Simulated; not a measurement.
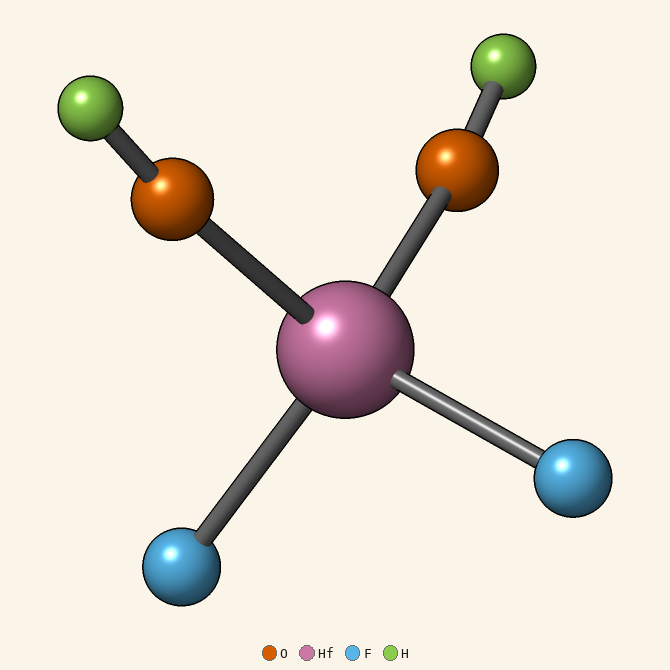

Source: calculation with the program.

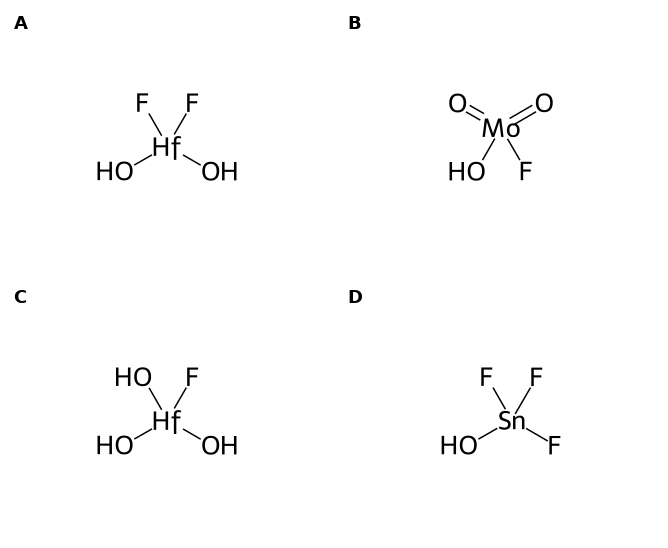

> Which structural formula matches the 3D model?

A, `[OH][Hf]([OH])([F])[F]`.

Run times: 4 timed runs behind this (inputs of 6 to 8 atoms) took 4.1 to 34 s of wall time each, on 4 threads of various Arm Neoverse processors. The hosts were shared, so the times are rough. The program was a development build.
